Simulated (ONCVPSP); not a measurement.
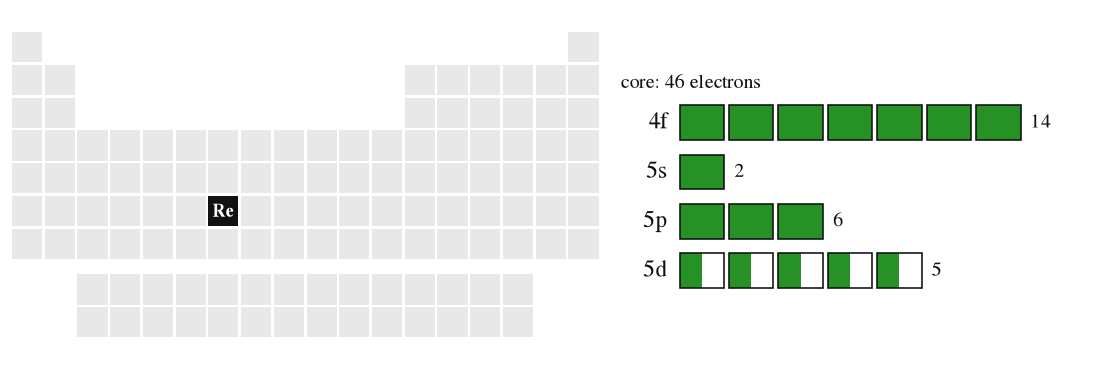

Figure 1. Left, the place of rhenium in the periodic table; right, the valence shells of the reference configuration: a box for each of the 2l + 1 orbitals, shaded by the share of the shell that is filled, with the electron count at the right.

**Re: pseudopotential generation**

- system: rhenium (Re, Z = 75), core [Kr] 4d10, reference valence 4f14 5s2 5p6 5d5 (an ion of charge +2), valence charge 29.
- method: ONCV potential, LDA (Perdew-Wang 92), scalar-relativistic, made with ONCVPSP 4.0.1

Input file:
```
# ATOM AND REFERENCE CONFIGURATION
# atsym  z   nc   nv     iexc    psfile
  Re 75.00    9    4  -001012      upf
#
#   n    l    f
    1    0    2.00
    2    0    2.00
    2    1    6.00
    3    0    2.00
    3    1    6.00
    3    2   10.00
    4    0    2.00
    4    1    6.00
    4    2   10.00
    4    3   14.00
    5    0    2.00
    5    1    6.00
    5    2    5.00
#
# PSEUDOPOTENTIAL AND OPTIMIZATION
# lmax
    3
#
#   l,   rc,      ep,       ncon, nbas, qcut
    0    1.55    0.00    5    8    9.80
    1    1.35    0.00    4    8    6.60
    2    2.65    0.00    5   10    5.20
    3    0.95    0.00    4    9   17.70
#
# LOCAL POTENTIAL
# lloc, lpopt,  rc(5),   dvloc0
    4    3    0.70    0.00
#
# VANDERBILT-KLEINMAN-BYLANDER PROJECTORs
# l, nproj, debl
    0    2    0.60
    1    2    0.70
    2    2    3.60
    3    2    2.30
#
# MODEL CORE CHARGE
# icmod, fcfact, rcfact
    2    0.60    0.75
#
# LOG DERIVATIVE ANALYSIS
# epsh1, epsh2, depsh
   -5.00    5.00    0.04
#
# OUTPUT GRID
# rlmax, drl
    6.00    0.01
#
# TEST CONFIGURATIONS
# ncnf
    4
# nvcnf
#   n    l    f
    5
    4    3   14.00
    5    0    2.00
    5    1    6.00
    5    2    5.00
    6    0    2.00
#
    5
    4    3   14.00
    5    0    2.00
    5    1    6.00
    5    2    5.00
    6    0    1.00
#
    4
    4    3   14.00
    5    0    2.00
    5    1    6.00
    5    2    4.00
#
    5
    4    3   13.00
    5    0    2.00
    5    1    6.00
    5    2    6.00
    6    0    2.00
#
```

Command:
```bash
oncvpsp.x < Re.dat > Re.out
```

The program's output (extracts):
```
ONCVPSP  (Optimized Norm-Conservinng Vanderbilt PSeudopotential)
scalar-relativistic version 4.0.1

#   n    l    f        energy (Ha)
    1    0    2.00    -2.6321603E+03
    2    0    2.00    -4.5691843E+02
    2    1    6.00    -3.9895660E+02
    3    0    2.00    -1.0624090E+02
    3    1    6.00    -8.9153522E+01
    3    2   10.00    -6.9754920E+01
    4    0    2.00    -2.2633600E+01
    4    1    6.00    -1.7026812E+01
    4    2   10.00    -9.9932822E+00
    4    3   14.00    -2.1809006E+00
    5    0    2.00    -3.7574518E+00
    5    1    6.00    -2.3502835E+00
    5    2    5.00    -7.9843369E-01

Reference configufation results
  iterations    27
  all-electron total energy (Ha)   -1.66816403D+04

Begin loop to  construct optimized pseudo wave functions
and semi-local pseudopoentials for all angular momenta

WARNING wellstate: negative energy specified for n= 6 l=  0
WARNING scattering state with energy  0.25000000
WARNING will be used for the first projector

   Wellstate for l =  0  n =  7
     eigenvalue =   0.2500
     asymptotic potential =   0.7500
     half-point radius =  3.6139

Calculating optimized projector #   1

 for l=   0

    Fraction of norm inside rc  0.923731
    Optimizing pswf for qcut=   9.79 a_B^-1,  ecut=  47.89 Ha
    Residual kinetic energy error=  1.07D-06 Ha
 ERROR pspot:  first pseudo wave function has node,          program will stop
 ERROR pspot: try changing psp parameters for this l
```

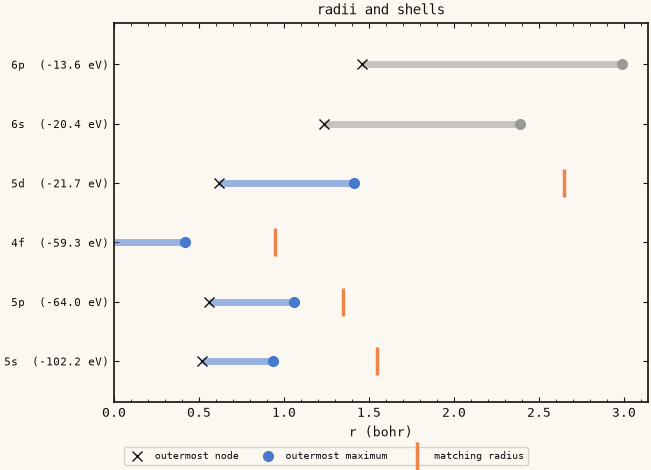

Figure 2. Outer shells of the all-electron reference atom: each bar runs from the outermost node (or the nucleus) to the outermost maximum of u(r); the tick is the radius chosen for the pseudo-wave. Shells without a tick have no pseudo-wave of their own. Levels, nodes and maxima are from ld1.x, scalar-relativistic.

- Radii against the shells: 5s: 1.55 bohr, outside the maximum; 5p: 1.35 bohr, outside the maximum; 4f: 0.95 bohr, outside the maximum; 5d: 2.65 bohr, outside the maximum.

Outcome:

```
quantity                      value
 outcome        ended with an error
hardware  1 CPU thread, shared host
```

What went wrong:

The generator stopped with the message “ERROR pspot: first pseudo wave function has node, program will stop”. In words: the optimised pseudo-wave of the first projector has a node, so the radial equation cannot be inverted for a potential. It was at work on the s channel when it stopped.

Cost: the ONCVPSP run behind this lasted 0.27 s of wall time on one thread (processor not recorded).
